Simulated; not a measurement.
## CrCl3 monolayer in a perpendicular field

Aim: how the CrCl3 monolayer screens a field along its normal, and what the field does to its bands. A positive field points along +c.

Program: an electronic-structure code. Level of theory: plane-wave DFT, PBE-D3(BJ), built-in PAW. Results are calculated unless marked as measured.

### Step 1. The structure

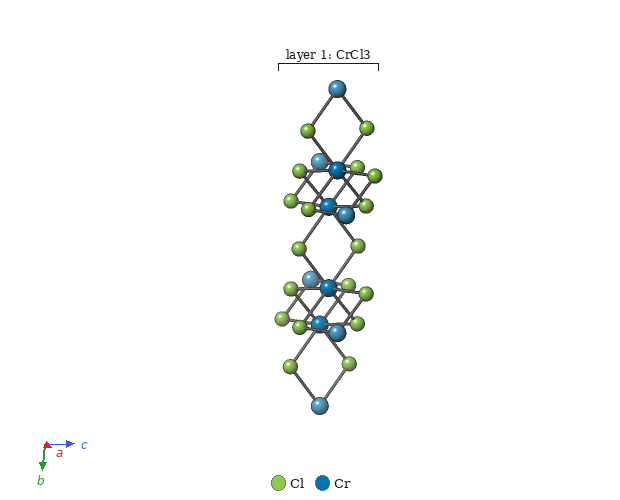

The starting structure, seen from the side, with the c axis across the page (chlorine green, chromium blue). 1×2×1 cells are drawn. Some periodic images of atoms are drawn too.

The cell holds 8 atoms: 6 Cl and 2 Cr. Its edges and angles: a = 5.982 Å, b = 5.982 Å, c = 36.428 Å, α = 90.0°, β = 90.0°, γ = 120.0°. Vacuum lies along c.

Coordinates:

```cif
data_structure
_symmetry_space_group_name_H-M 'P 1'
_symmetry_Int_Tables_number 1
_cell_length_a 5.9817
_cell_length_b 5.9817
_cell_length_c 36.4277
_cell_angle_alpha 90.000
_cell_angle_beta 90.000
_cell_angle_gamma 120.000
_cell_volume 1128.80
loop_
_atom_site_label
_atom_site_type_symbol
_atom_site_fract_x
_atom_site_fract_y
_atom_site_fract_z
_atom_site_occupancy
Cl1 Cl 0.64000 0.00000 0.46256 1
Cl2 Cl 0.00000 0.64000 0.46256 1
Cl3 Cl 0.36000 0.36000 0.46256 1
Cr4 Cr 0.33333 0.66667 0.50000 1
Cr5 Cr 0.66667 0.33333 0.50000 1
Cl6 Cl 0.36000 0.00000 0.53744 1
Cl7 Cl 0.00000 0.36000 0.53744 1
Cl8 Cl 0.64000 0.64000 0.53744 1
```

### Step 2. Relaxation

The starting cell is a guess, so the in-plane lattice and the atoms are relaxed first, with the slab cut off from its images along the normal.

Input file input.yaml:

```yaml
crystal:
  lattice:
    - [5.98175, 0.0, 0.0]
    - [-2.990875, 5.1803474591, 0.0]
    - [0.0, 0.0, 36.427678001]
  atoms:
    - { symbol: Cl, position: [0.64, 0.0, 0.4625603641] }
    - { symbol: Cl, position: [0.0, 0.64, 0.4625603641] }
    - { symbol: Cl, position: [0.36, 0.36, 0.4625603641] }
    - { symbol: Cr, position: [0.3333333333, 0.6666666667, 0.5], spin: 3.0 }
    - { symbol: Cr, position: [0.6666666667, 0.3333333333, 0.5], spin: 3.0 }
    - { symbol: Cl, position: [0.36, 0.0, 0.5374396359] }
    - { symbol: Cl, position: [0.0, 0.36, 0.5374396359] }
    - { symbol: Cl, position: [0.64, 0.64, 0.5374396359] }
  periodic: [true, true, false]
magnetization:
  spin_polarized: true
kpoints:
  mp_grid: { grid: [6, 6, 1] }
hamiltonian:
  xc: pbe
  dispersion: d3bj
scf:
  occupations: { method: fermi_dirac, width: 0.05 }
  convergence: { dr2_threshold: 1.0e-09 }
relax:
  f_tol: 0.004
  max_steps: 90
  cell: {}
output:
  write_potential: true
  write_density: true
  volumetric_format: npy
```

On the command line:

```
$ dft run input.yaml --threads 4 --pin off --max-ram 6144MiB --backend cpu --events-out ev --progress --plain --runs-dir out
```

Numbers of over 12 decimals in the logs are rounded to 6 here.

Output:

```text
Warning: relax.cell: scf.convergence.dr2_threshold = 1e-9 eV is looser than the 4.93846099416e-10 eV advised for a relaxation that steers and ends on the stress (1e-10 eV for each atom of the cell: 8, times the square of relax.cell.stress_2d_tol = 0.05 N/m over 12.7 Å (the atoms' height at the walk's start and 5 Å past either face), 3.928e-2 GPa, over a crystal's default 0.05). What an SCF threshold leaves in a stress goes as its square root, and in the free energy as the threshold itself, and one threshold admits the most on a small cell: [figures from the program's tests cut] Set scf.convergence.dr2_threshold to 4.93846099416e-10 eV or tighter. [rest of the remark cut]
Engine: dft, x86_64-unknown-linux-gnu
Pseudopotentials: kind: paw
Pseudopotential: Cl, paw, valence charge 7, recommended cutoff 420 eV (normal), Cl.paw
Pseudopotential: Cr, paw, valence charge 14, recommended cutoff 420 eV (normal), Cr.paw
Functional definition: PBE
  parameter kappa = 0.804
  parameter beta = 0.066725
  exchange = pbe_x(kappa = kappa, mu = beta*pi^2/3)
  correlation = pbe_c(beta = beta)
Crystal: 8 atoms, lattice volume = 1128.804 Å³
Basis set: ecut = 420 eV, 21901 PW (Γ), exchange–correlation on 80×80×500 points (8 copies of the dense FFT grid, shifted against one another)
Bands: 46, of which v1, the nominal top of the filled ones, is band 35 counted from 1 (34 counted from 0)
Symmetry: 12 space group operations
Space group: P-31m (ITA 162), of the structure as read, at distance tolerance 1.0e-4 Å
Magnetic group: BNS 162.73 (UNI 1303), of the structure as read, at distance tolerance 1.0e-4 Å
k-points: 7 of 36
Non-local potential: Cl, projectors of the file, l = 0: 2, l = 1: 2, l = 2: 2
Non-local potential: Cr, projectors of the file, l = 0: 3, l = 1: 2, l = 2: 3, l = 3: 1
PAW form: soft (Blöchl's): semilocal exchange-correlation on the pseudo side does not see the compensation charge
PAW one-centre angular grid: Cl, 110 points (default); XC on 64 Gauss nodes
PAW one-centre angular grid: Cr, 590 points (default); XC on 64 Gauss nodes
Initial density: superposition of atomic densities (neutral atoms: chi_scale 0, normalization atom)
Starting moments: Σ|m| = 6 μB on 2 of 8 sites
Initial wavefunctions: pseudopotential atomic-orbital guess
Functional: x = pbe(κ = 0.804, μ = 0.219515), c = pbe(β = 0.066725)
SCF iter   1: F=—  HF=-13245.098478 eV  |F-HF|=—  |Δ(HF+E_count)|=         —  Δρ=1.88e-2 (↑1.88e-2 ↓1.74e-2)  dr2=1.61e1  dr2_m=3.52e-1  M=6.000 μB ∫|m|=6.252 μB  β_m=0.30  ethr=3.10e-3  ⟨swp⟩=17.0  Hψ=3998  notcnv=0
Mixer restart at iter 1: flushing history
preconditioner: auto → Resta (q_TF=auto, 1.716 Å⁻¹)  ε∞=1.6  [insulator: Δε(μ)=1.507 eV  Ē_g=10.197 eV  σ=0.050 eV  W_gap=1.00  n_scr=108 (ndim 8)  ℏωp=8.1 eV  f_vac=0.816  D(μ)=0.00/eV (n_scr^D=0)  ε∞_Penn≈1.6  vacuum switching on, ρ_ref=7.5e-3 e/Å³]
spin=Collinear: Resta preconditioning applied to the charge; magnetization (m = ρ↑ − ρ↓) channel mixes plain (no charge-response kernel on spin).
SCF iter   2: F=—  HF=-13243.274416 eV  |F-HF|=—  |Δ(HF+E_count)|=    1.82e0  Δρ=9.95e-3 (↑9.95e-3 ↓6.67e-3)  dr2=5.92e-1  dr2_m=5.10e-1  M=6.000 μB ∫|m|=6.420 μB  β_m=0.31  ethr=3.10e-3  ⟨swp⟩=4.5  Hψ=1651  notcnv=0  defer=23
SCF iter   3: F=—  HF=-13243.109525 eV  |F-HF|=—  |Δ(HF+E_count)|=   1.65e-1  Δρ=6.75e-3 (↑6.75e-3 ↓4.95e-3)  dr2=2.23e-1  dr2_m=2.57e-1  M=6.000 μB ∫|m|=6.438 μB  β_m=0.62  ethr=8.46e-4  ⟨swp⟩=3.1  Hψ=1157  notcnv=0  defer=28
SCF iter   4: F=—  HF=-13243.104960 eV  |F-HF|=—  |Δ(HF+E_count)|=         —  Δρ=2.59e-3 (↑2.59e-3 ↓2.08e-3)  dr2=8.04e-2  dr2_m=4.22e-2  M=6.000 μB ∫|m|=6.553 μB  β_m=0.62  ethr=3.18e-4  ⟨swp⟩=2.9  Hψ=1396  notcnv=0  defer=28
SCF iter   5: F=—  HF=-13243.086237 eV  |F-HF|=—  |Δ(HF+E_count)|=   1.87e-2  Δρ=9.99e-4 (↑9.99e-4 ↓5.65e-4)  dr2=7.61e-3  dr2_m=5.01e-3  M=6.000 μB ∫|m|=6.562 μB  β_m=0.67  ethr=1.15e-4  ⟨swp⟩=3.7  Hψ=1460  notcnv=0  defer=28
SCF iter   6: F=—  HF=-13243.085022 eV  |F-HF|=—  |Δ(HF+E_count)|=   1.21e-3  Δρ=1.88e-4 (↑1.88e-4 ↓1.36e-4)  dr2=6.88e-4  dr2_m=2.01e-4  M=6.000 μB ∫|m|=6.563 μB  β_m=0.64  ethr=1.09e-5  ⟨swp⟩=2.1  Hψ=1183  notcnv=0  defer=28
SCF iter   7: F=—  HF=-13243.085037 eV  |F-HF|=—  |Δ(HF+E_count)|=   1.46e-5  Δρ=3.93e-5 (↑3.55e-5 ↓3.93e-5)  dr2=1.22e-5  dr2_m=1.22e-5  M=6.000 μB ∫|m|=6.562 μB  β_m=0.82  ethr=9.83e-7  ⟨swp⟩=3.2  Hψ=1347  notcnv=0  defer=28
SCF iter   8: F=—  HF=-13243.085043 eV  |F-HF|=—  |Δ(HF+E_count)|=   6.11e-6  Δρ=7.60e-6 (↑7.60e-6 ↓3.47e-6)  dr2=6.27e-7  dr2_m=2.62e-7  M=6.000 μB ∫|m|=6.562 μB  β_m=0.79  ethr=1.74e-8  ⟨swp⟩=2.5  Hψ=1305  notcnv=0  defer=28
SCF iter   9: F=—  HF=-13243.085043 eV  |F-HF|=—  |Δ(HF+E_count)|=   1.28e-8  Δρ=2.86e-6 (↑2.86e-6 ↓9.78e-7)  dr2=6.39e-8  dr2_m=3.32e-8  M=6.000 μB ∫|m|=6.561 μB  β_m=0.79  ethr=8.96e-10  ⟨swp⟩=3.0  Hψ=1258  notcnv=0  defer=28
SCF iter  10: F=—  HF=-13243.085043 eV  |F-HF|=—  |Δ(HF+E_count)|=   2.40e-9  Δρ=4.01e-7 (↑4.01e-7 ↓2.92e-7)  dr2=1.59e-9  dr2_m=9.15e-10  M=6.000 μB ∫|m|=6.561 μB  β_m=0.81  ethr=9.13e-11  ⟨swp⟩=2.7  Hψ=1239  notcnv=0  defer=28
SCF iter  11: F=-13243.085043 eV  HF=-13243.085043 eV  |F-HF|=1.87e-10  |Δ(HF+E_count)|=   1.82e-9  Δρ=7.32e-8 (↑7.32e-8 ↓6.56e-8)  dr2=1.77e-10  dr2_m=1.50e-11  M=6.000 μB ∫|m|=6.561 μB  ethr=1.43e-12  ⟨swp⟩=7.0  Hψ=4365  notcnv=0
SCF 1 converged in 11 iterations: F = -13243.085043 eV  dr2 = 1.77e-10
  greatest PAW one-centre occupation: 1.000 electrons in one spin orbital (limit 2), on the Cr atom at site 4 (counted from 0), in its partial waves of l = 0
relax step   1: F+E_penalty+E_count = -13243.08504275 eV  Δ(F+E_penalty+E_count) = +0.000e0 eV  max|allowed force component| = 1.546e-1 eV/Å  Δτ_max = 0.0000 Å  P = -0.235 N/m  Ω = 1128.804 Å³  fix = [c, alpha, beta]  reactions: c -0.000 N/m  (11 SCF iters, accepted)
Crystal: 8 atoms, lattice volume = 1127.596 Å³
Initial density: handed on by an earlier stage of this run
Starting moments: Σ|m| = 6 μB on 2 of 8 sites; this step starts from the density that it was given
Initial wavefunctions: those handed on with the density
iter 1 solved again at ethr=1.04e-5 eV; its pass at ethr=3.10e-3 eV (dr2=7.25e-3 eV) is discarded
SCF iter   1: F=—  HF=-13243.101648 eV  |F-HF|=—  |Δ(HF+E_count)|=         —  Δρ=8.88e-4 (↑8.88e-4 ↓4.82e-4)  dr2=8.32e-3  dr2_m=9.78e-4  M=6.000 μB ∫|m|=6.551 μB  β_m=0.65  ethr=1.04e-5  ⟨swp⟩=3.3  Hψ=3406  notcnv=0
[...]
Initial wavefunctions: pseudopotential atomic-orbital guess (no wavefunctions were taken with the density)
iter 1 solved again at ethr=7.35e-7 eV; its pass at ethr=3.10e-3 eV (dr2=5.15e-4 eV) is discarded
SCF iter   1: F=—  HF=-13243.103436 eV  |F-HF|=—  |Δ(HF+E_count)|=         —  Δρ=1.09e-6 (↑7.36e-7 ↓1.09e-6)  dr2=8.29e-9  dr2_m=2.71e-9  M=6.000 μB ∫|m|=6.547 μB  β_m=0.65  ethr=7.35e-7  ⟨swp⟩=5.4  Hψ=6716  notcnv=0
eigensolver tolerance schedule: the retry pair's looser diagonalisation over-reported the residual by 62108.38 of it (diagonalisation noise at an unbounded share of the residual, at the tolerance the schedule requests for it); recorded, not acted on — ethr = c·dr2/N_el stays at c = 1.0e-1
preconditioner: auto → Resta (q_TF=auto, 1.718 Å⁻¹)  ε∞=1.7  [insulator: Δε(μ)=1.855 eV  Ē_g=9.480 eV  σ=0.050 eV  W_gap=1.00  n_scr=108 (ndim 8)  ℏωp=8.1 eV  f_vac=0.822  D(μ)=0.00/eV (n_scr^D=0)  ε∞_Penn≈1.7  vacuum switching on, ρ_ref=6.5e-3 e/Å³]
spin=Collinear: Resta preconditioning applied to the charge; magnetization (m = ρ↑ − ρ↓) channel mixes plain (no charge-response kernel on spin).
SCF iter   2: F=—  HF=-13243.103391 eV  |F-HF|=—  |Δ(HF+E_count)|=   4.55e-5  Δρ=4.95e-7 (↑4.95e-7 ↓4.56e-7)  dr2=1.01e-8  dr2_m=5.74e-10  M=6.000 μB ∫|m|=6.547 μB  β_m=0.53  ethr=1.18e-11  ⟨swp⟩=5.1  Hψ=2397  notcnv=0
SCF iter   3: F=—  HF=-13243.103391 eV  |F-HF|=—  |Δ(HF+E_count)|=   1.83e-9  Δρ=2.02e-7 (↑1.66e-7 ↓2.02e-7)  dr2=3.45e-10  dr2_m=1.20e-10  M=6.000 μB ∫|m|=6.547 μB  β_m=0.57  ethr=1.18e-11  ⟨swp⟩=2.0  Hψ=938  notcnv=0
iter 4 met the thresholds in force, and the SCF goes on: an eigenvalue changes by 0.61 meV, over its tolerance of 0.05 meV (output.eigenvalues, Limitations)
SCF iter   4: F=-13243.103391 eV  HF=-13243.103391 eV  |F-HF|=9.28e-11  |Δ(HF+E_count)|=  9.39e-10  Δρ=6.90e-8 (↑5.08e-8 ↓6.90e-8)  dr2=2.17e-10  dr2_m=1.47e-11  M=6.000 μB ∫|m|=6.547 μB  β_m=0.55  ethr=1.00e-12  ⟨swp⟩=15.0  Hψ=4864  notcnv=0
iter 5 met the thresholds in force, and the SCF goes on: an eigenvalue changes by 0.10 meV, over its tolerance of 0.05 meV (output.eigenvalues, Limitations)
SCF iter   5: F=-13243.103391 eV  HF=-13243.103391 eV  |F-HF|=2.55e-10  |Δ(HF+E_count)|=  1.64e-10  Δρ=6.20e-8 (↑4.63e-8 ↓6.20e-8)  dr2=2.23e-10  dr2_m=1.78e-12  M=6.000 μB ∫|m|=6.547 μB  β_m=1.00  ethr=1.00e-12  ⟨swp⟩=5.4  Hψ=3111  notcnv=0
Mixer restart at iter 5: flushing history
SCF iter   6: F=-13243.103391 eV  HF=-13243.103391 eV  |F-HF|=1.96e-10  |Δ(HF+E_count)|=  9.46e-11  Δρ=5.12e-8 (↑5.12e-8 ↓2.33e-8)  dr2=1.00e-10  dr2_m=2.49e-12  M=6.000 μB ∫|m|=6.547 μB  ethr=1.00e-12  ⟨swp⟩=6.1  Hψ=3335  notcnv=0
SCF 5 converged in 6 iterations: F = -13243.103391 eV  dr2 = 1.00e-10
relax step   5: F+E_penalty+E_count = -13243.10339052 eV  Δ(F+E_penalty+E_count) = +9.646e-5 eV  max|allowed force component| = 2.683e-3 eV/Å  Δτ_max = 0.0000 Å  P = -0.030 N/m  Ω = 1122.921 Å³  fix = [c, alpha, beta]  reactions: c -0.000 N/m  stress off target by 2.97e-2 N/m on what of the cell is left free  SCF on the basis re-selected at this cell (its energy is not comparable with the rows above)  (6 SCF iters)
basis re-selected at this cell: Δ(F+E_penalty+E_count) = +9.646e-5 eV, ΔP = -0.001 N/m vs the last step (what re-selecting the basis moved, of the pressure what is left beyond the Pulay correction that the steps carried, after the strain that the cell walked since its last selection, with what the two solves' SCF thresholds leave and, on support functions, any second-order correction that the steps lacked; it is no m [...]
WARN: The output density's exchange-correlation potential varies sharply where the density is thin. Do not read a vacuum level from v_tot or v_xc, or from such a field of the output density. On a cell that repeats whose density bears no net charge and no dipole along the vacuum's axis use v_es (v_loc + v_h of the components); under efield.dipole_correction with no amplitude use v_es + v_field, which holds any externa [...]
SCF converged after 6 iterations
an eigenvalue changed by more than its tolerance at an iteration that met the thresholds in force, so the SCF went on 2 times, its first undamped step at iteration 5: the last check found none over its tolerance
Magnetization: 6.0000 μB (38.0000 up, 32.0000 down)
Absolute magnetization: 6.5425 μB (∫|ρ↑−ρ↓|, with the PAW one-centre terms)
Spin contamination: 0.0734 ħ² per cell (⟨S²⟩ above its minimum at these occupations)
Per-site moments (μB) at R_I (Å): [(-0.00721504, 0.967893), (-0.00721504, 0.967893), (-0.00721504, 0.967893), (2.645826, 0.967893), (2.645826, 0.967893), (-0.00721504, 0.967893), (-0.00721504, 0.967893), (-0.00721504, 0.967893)]
Free energy (F): -13243.103391 eV
Harris-Foulkes:  -13243.103391 eV  (|F-HF|=1.96e-10)
Internal energy: -13243.103391 eV  (E = F + TS)
E sigma→0 (E₀):  -13243.103391 eV
Entropy (-TS):   -0.000000 eV (-0.000 meV/atom)
Fermi energy:    -5.745744 eV
--- Per-component energies (eV) ---
  E_band       = -1544.256592
  E_kinetic    = 1644.892222
  E_local      = -117805.775151  (includes V_loc(G=0)·N_el)
  E_nonlocal   = 333.299229
  E_hartree    = 57913.509733
  E_xc         = -917.811196
  E_vxc        = -1082.581090  (∫ρ·V_xc dr)
  E_paw        = -6347.950702  (= ΣΔE_a)
  E_vpaw       = -461.111238  (= ΣTr[D̂ρ^β])
  E_aug_tail   = 0.001313  (compensation charges beyond the density's cutoff)
  E_ewald      = 51938.227896
  E_disp       = -1.496734  (pairwise vdW)
  E_smearing   = -0.000000  (= −TS)
  E_closure    = -0.000000  (closes the sum)
  Σ components = -13243.103391   (vs F -13243.103391, Δ=0.00e0)
--- Forces (eV/Å), atoms counted from 1 ---
  atom   1  Cl    -0.00015432    -0.00000000     0.00268328
  atom   2  Cl     0.00007716    -0.00013364     0.00268328
  atom   3  Cl     0.00007716     0.00013364     0.00268328
  atom   4  Cr     0.00000000    -0.00000000     0.00000000
  atom   5  Cr     0.00000000     0.00000000     0.00000000
  atom   6  Cl     0.00015432     0.00000000    -0.00268328
  atom   7  Cl    -0.00007716     0.00013364    -0.00268328
  atom   8  Cl    -0.00007716    -0.00013364    -0.00268328
  max |Σ_I F_I| component: 1.27e-18 eV/Å
--- 2D stress c σ (N/m, compression-positive) ---
       -0.029714       0.000000       0.000000
        0.000000      -0.029714       0.000000
        0.000000       0.000000      -0.000000
  P = ½ c Tr σ = -0.0297 N/m
--- Band table (eV; the first three rows and the last of 14) ---
  k-point 0 ↑: bands = [... 31 lower, -7.9408, -7.4089, -7.1100, -7.1100, -7.0097, -6.8242, -6.8242, -4.7539, ... 7 higher]
  k-point 1 ↑: bands = [... 31 lower, -8.0315, -7.3623, -7.1131, -7.0702, -6.9254, -6.8249, -6.7738, -4.7574, ... 7 higher]
  k-point 2 ↑: bands = [... 31 lower, -8.0584, -7.3960, -7.1244, -7.0846, -6.8696, -6.8046, -6.6777, -4.7540, ... 7 higher]
  k-point 6 ↓: bands = [... 31 lower, -8.0938, -4.5239, -4.5239, -4.2899, -4.1655, -3.8985, -3.8985, -3.4185, ... 7 higher]
  ° read free of the cell's end (the report's vacuum.weakly_bound_levels)
--- Relaxed structure (4 steps of the walk, 4 accepted, 1 SCFs on fresh bases) ---
  F+E_penalty+E_count = -13243.10339052 eV   max|allowed force component| = 2.683e-3 eV/Å   (the final SCF, on the basis selected at the relaxed cell)
  cell:  # Å, volume = 1122.9208 Å³
    - [5.966141, 0, 0]
    - [-2.983070, 5.166829, 0]
    - [0, 0, 36.427678001]
  atoms:
    - { symbol: Cl, position: [0.645296, 1.6743312004406223e-19, 0.463293] }
    - { symbol: Cl, position: [-5.551115123125783e-17, 0.645296, 0.463293] }
    - { symbol: Cl, position: [0.354704, 0.354704, 0.463293] }
    - { symbol: Cr, position: [0.333333, 0.666667, 0.5] }
    - { symbol: Cr, position: [0.666667, 0.333333, 0.5] }
    - { symbol: Cl, position: [0.354704, 1.674331200440628e-19, 0.536707] }
    - { symbol: Cl, position: [0, 0.354704, 0.536707] }
    - { symbol: Cl, position: [0.645296, 0.645296, 0.536707] }
```

The job ended after 75 s (4 threads of Intel Xeon Platinum 8375C at 2.90GHz (Ice Lake), shared host; peak memory 2.1 GiB; 4.6 min of CPU time).

Relaxation path:

| step | energy less that of the first step (eV) | largest force component (eV/Å) | volume (Å³) |
| --- | --- | --- | --- |
| 1 | 0.0000 | 0.1546 | 1128.80 |
| 2 | -0.0155 | 0.0451 | 1127.60 |
| 3 | -0.0182 | 0.0080 | 1125.00 |
| 4 | -0.0184 | 0.0027 | 1122.92 |
| 5* | -0.0183 | 0.0027 | 1122.92 |

Relaxation steps marked * repeat the geometry before them on a plane-wave basis chosen anew for their cell, so energy and pressure can jump there.

Forces are held to the 12 operations that the run works with; a distortion that breaks them can't arise in this run.

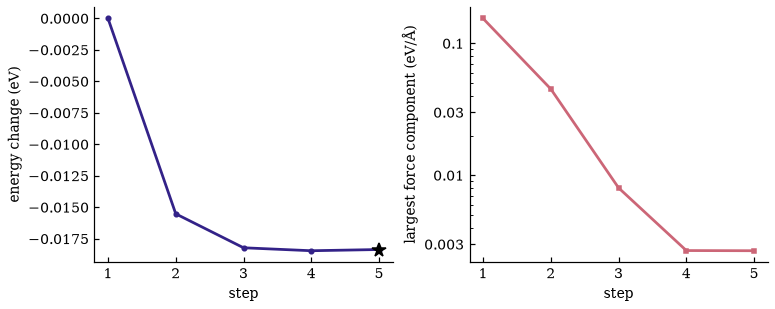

Energy and largest force along the relaxation. Stars mark steps on a basis chosen anew.

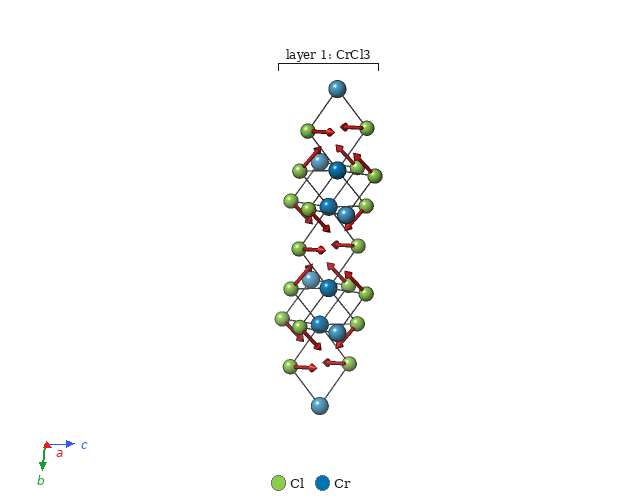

Displacements in the relaxation, exaggerated, measured against the changing cell; the longest in the cell stands for 0.04 Å. 1×2×1 cells are drawn. Some periodic images of atoms are drawn too.

| cell as run | before | after | change |
| --- | --- | --- | --- |
| a (Å) | 5.982 | 5.966 | -0.3 % |
| b (Å) | 5.982 | 5.966 | -0.3 % |

The atoms that moved most (Å, along periodic axes as changes of fractional coordinates times the final cell, across vacuum about the mean position):

| atom | dx | dy | dz | length |
| --- | --- | --- | --- | --- |
| Cl1 | 0.032 | 0.000 | 0.027 | 0.041 |
| Cl2 | -0.016 | 0.027 | 0.027 | 0.041 |
| Cl3 | -0.016 | -0.027 | 0.027 | 0.041 |
| Cl8 | 0.016 | 0.027 | -0.027 | 0.041 |
| Cl7 | 0.016 | -0.027 | -0.027 | 0.041 |
| Cl6 | -0.032 | 0.000 | -0.027 | 0.041 |

This step gave:

```yaml
total_moment: 6.000 μB
site_moments: -0.007215, -0.007215, -0.007215, 2.646, 2.646, -0.007215, -0.007215, -0.007215 μB
gap_on_the_k_mesh: 1.855 eV
```

Site moment by atom:

| atom | site moment (μB) |
| --- | --- |
| Cl1 | -0.01 |
| Cl2 | -0.01 |
| Cl3 | -0.01 |
| Cr4 | 2.65 |
| Cr5 | 2.65 |
| Cl6 | -0.01 |
| Cl7 | -0.01 |
| Cl8 | -0.01 |

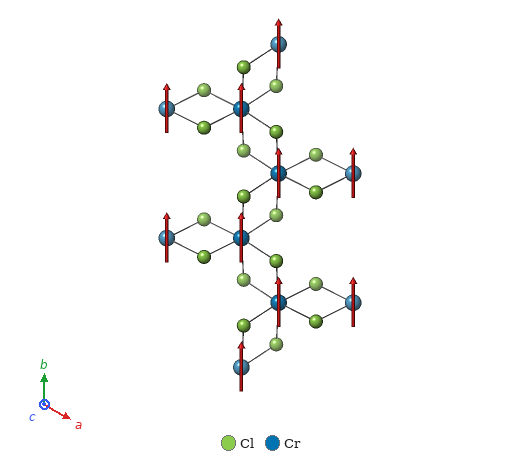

Site moment as arrows, the longest 2.65 μB. Up and down stand for the sign. Arrows give size and sign along the axis of quantisation, drawn up and down the page. 1×2×1 cells are drawn. Some periodic images of atoms are drawn too.

The lattice constant a goes from 5.982 to 5.966 Å.

(Continued in part 2 of 3.)

[Logs are printed without paths, hosts, clocks, repeated set-up lines and the standing remarks that a program may print on its own settings, such as how far it seeks lower states.]

[Hosts, paths, dates, database ids (printed as entryN), source tags and the programs' standing remarks are cut or masked in the printed files.]

[Maps of the electrostatic potential energy from the program leave out the sawtooth potential of an applied field or a dipole correction, so their vacuum need not be flat; planar profiles and work functions include it.]
